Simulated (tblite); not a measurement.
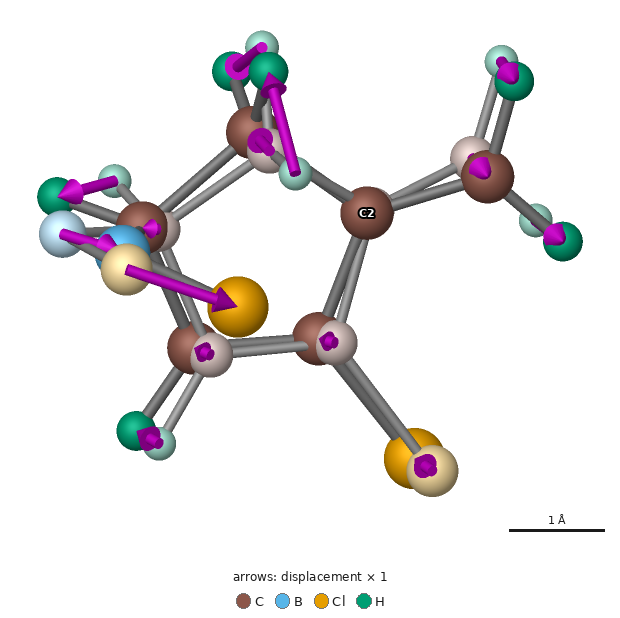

A relaxation of C₆H₆BCl₂ (multiplicity 2). The starting structure is drawn faded, the final one solid; purple arrows show the displacements, at their true length. The two geometries are superimposed by the best rigid fit.

Style: ball-and-stick. Shown at a tilt.

These are results of GFN2-xTB geometry optimisation, gas phase (tblite), not measurements. 

### What did the optimiser do to the structure, and how much energy did it gain?

After 102 geometry steps the energy has fallen by 0.680 eV. The atom that moves furthest after the best rigid fit is an H atom (1.30 Å). By element the largest moves are H 1.30 Å, Cl 1.26 Å, B 0.81 Å, C 0.64 Å. Among the contacts that change: B–Cl 1.826 → 1.664 Å, C–C 1.499 → 1.553 Å, C–H 1.127 → 1.091 Å, C–Cl 1.749 → 1.717 Å. Among the angles between lasting bonds that change: C–C–H 116.6° → 109.4°, C–C–H 105.7° → 111.9°, C–C–H 126.9° → 121.6°.

Timing: the GFN2-xTB geometry optimisation behind this (15 atoms in its input) took 0.89 s of wall time on one thread of Arm Neoverse V1, with a peak memory of 0.18 GiB. The host was shared with other jobs, which can slow a run.
